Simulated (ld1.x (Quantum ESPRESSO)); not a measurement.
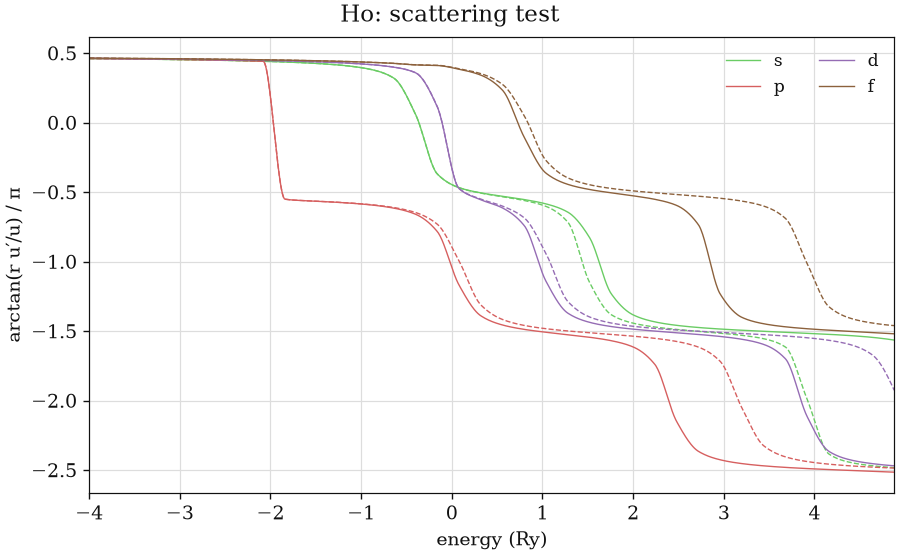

Unwrapped phase arctan(r u′/u) in units of π against energy, all-electron (solid) and pseudo (dashed); the pseudo phase is matched to the all-electron one at the reference energy. Here u = r R(r). A near-vertical step is a level narrower than the spacing of the points behind the curves.

| Item | Value |
| --- | --- |
| Element | holmium |
| Generator | ld1.x (Quantum ESPRESSO) 7.5 |
| Type | norm-conserving Troullier–Martins (Kleinman–Bylander form) |
| Functional | PBE |
| Relativity | scalar-relativistic |
| Frozen core | [Kr] 4d10 5s2 |
| Valence charge | 19 |
| Reference configuration | 4f11 5p6 5d0 6s2 6p0 |
| Partial waves | 5p (bound): rc 1.65 bohr; 5d (bound, empty): rc 3.90 bohr; 4f (bound): rc 1.36 bohr; 6s (bound): rc 3.15 bohr |
| Local potential | the s channel |
| Core correction | a·sin(br)/r model core inside 0.60 bohr |

Does the potential have spurious states?

Answer. Going away from the reference energies, the phases part by more than π/2 in: s at about 3.9 Ry (above its reference energy, pseudo phase lower); p at about 2.4 Ry (above its reference energy, pseudo phase higher); d at about 3.9 Ry (above its reference energy, pseudo phase higher); f at about 2.9 Ry (above its reference energy, pseudo phase higher). Such a step is either a state that only one of the two atoms has or an ordinary level shifted in energy. The separate test gives: no ghost state below the valence levels in the p, d, f, s channels.

Over which energies does the pseudo-atom scatter like the all-electron atom (phases within 0.05 rad)?

Answer. s: up to about 1.0 Ry; p: up to about -0.4 Ry; d: up to about 0.6 Ry; f: up to about 0.4 Ry.

The run behind this took 1.8 s of wall time on one thread (processor not recorded).
